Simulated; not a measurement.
# Layer-resolved density of states of 1T-CrSeTe bilayer

The density of states of 1T-CrSeTe bilayer, projected onto the atoms of each layer (PBE+U-D3(BJ), 18 × 18 k-points in the plane). Symbols along the top name the layers, the dashed line is the Fermi level. The brightest or darkest 1 % of values share one colour.

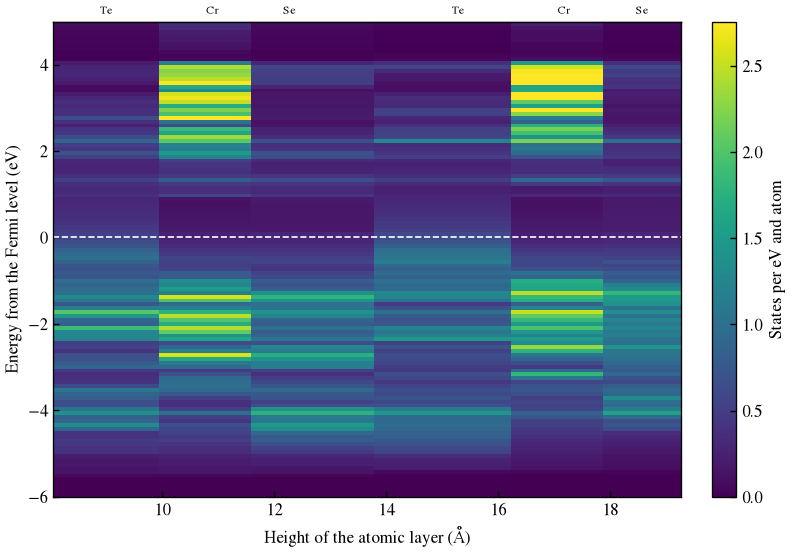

Within 1 eV of the Fermi level the Te layer at 15.3 Å has the most states, 0.65 per eV and atom, and the Se layer at 12.3 Å the fewest, 0.32. Spin–orbit coupling is left out. The sheet is a model: the run doesn't tell whether it can be made.

Unless a measurement is named, the values are calculated.

Run time: 60 s on 4 threads of Intel Xeon Platinum 8559C (Emerald Rapids), shared host (SCF, bands and DOS, PBE+U-D3(BJ), spin-polarised, CrTeSe, 6 atoms, k-mesh 18×18×1, cutoff 420 eV).
